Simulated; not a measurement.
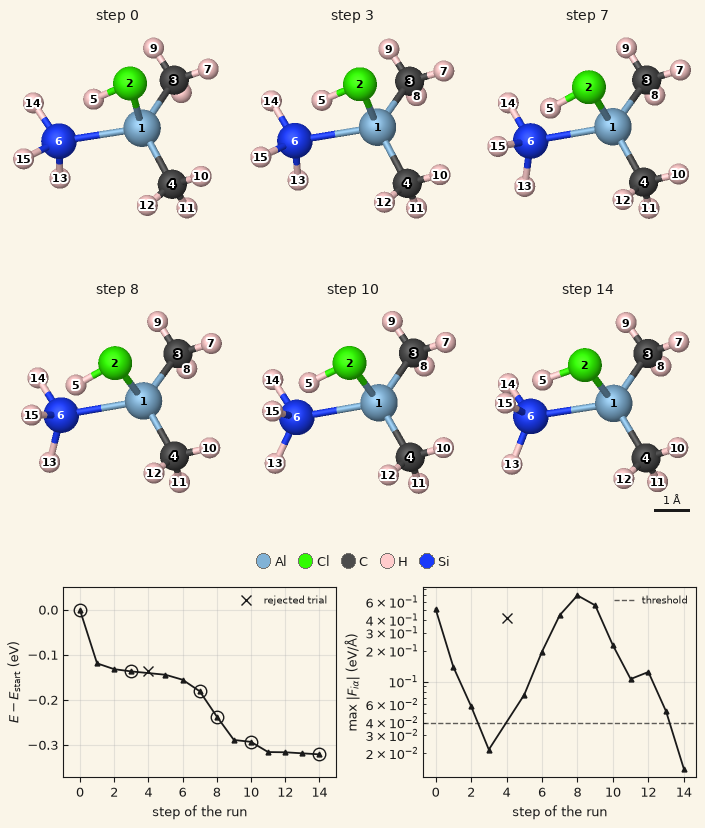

Frames of a constrained relaxation of C2H10AlClSi, marked on the history of the run. The picture is a ball-and-stick view, seen at a tilt.

The reaction that was planned forms Al1–Si6, Cl2–H5 and breaks Al1–Cl2, H5–Si6 (atoms numbered from 1 in input order).

Level of theory: RKS PBE0-D4/def2-SVP. (held fixed: the distance between atoms 1 (Al) and 6 (Si), the distance between atoms 2 (Cl) and 5 (H), the distance between atoms 1 (Al) and 2 (Cl), the distance between atoms 5 (H) and 6 (Si), counting from 1; force threshold 0.04 eV/Å; at most 150 steps)

> Describe the path.

H15 moves most after the best rigid fit: 0.94 Å. Largest moves by element: H 0.94 Å, Cl 0.50 Å, C 0.19 Å, Si 0.14 Å, Al 0.12 Å. Some distances before and after: Si6–H15 1.483 → 1.551 Å, Al1–C4 1.995 → 1.964 Å, Al1–C3 1.995 → 1.964 Å, Si6–H13 1.476 → 1.500 Å. Bond angles that change, for instance: Al1–Cl2–H5 59.0° → 85.4°, Al1–Si6–H15 122.7° → 101.1°, Al1–Si6–H13 105.4° → 122.1°. Among other motions, groups turn about Al1–Si6 by about 35°. After 13 accepted moves (14 points after the start) the energy has fallen by 0.321 eV. The largest force component left free by the constraints goes from 0.51 to 0.014 eV/Å. The line search rejected the trial step at point 4 of the run, counted from 0. The forces were under the threshold at step 3 (counted from 0), but the run went on from there. From step 0 to 3: H atoms move most (0.23 Å), energy −0.137 eV. From step 3 to 7: H atoms move most (0.33 Å), energy −0.044 eV. From step 7 to 8: H15 moves most (0.19 Å), energy −0.056 eV. From step 8 to 10: H13 moves most (0.32 Å), energy −0.056 eV. From step 10 to 14: H15 moves most (0.24 Å), energy −0.028 eV.

```csv
step,"E − E(0), eV","largest force component, eV/Å",note
0,0.0000,0.5120,
1,-0.1186,0.1393,
2,-0.1316,0.0577,
3,-0.1366,0.0217,
4,-0.1353,0.4212,rejected
5,-0.1440,0.0747,
6,-0.1550,0.1967,
7,-0.1805,0.4470,
8,-0.2367,0.6966,
9,-0.2887,0.5572,
10,-0.2929,0.2269,
11,-0.3155,0.1064,
12,-0.3160,0.1246,
13,-0.3183,0.0513,
14,-0.3206,0.0141,
```

The PBE0-D4/def2-SVP run behind this (15 atoms in its input) needed 26 s (wall time) on 8 threads of Arm Neoverse V2. Command: `dft run in.yaml --threads 8 --pin off --events-out ev --progress --plain --max-ram 19148MiB`. The host was shared, so the time is rough. The program was a development build.
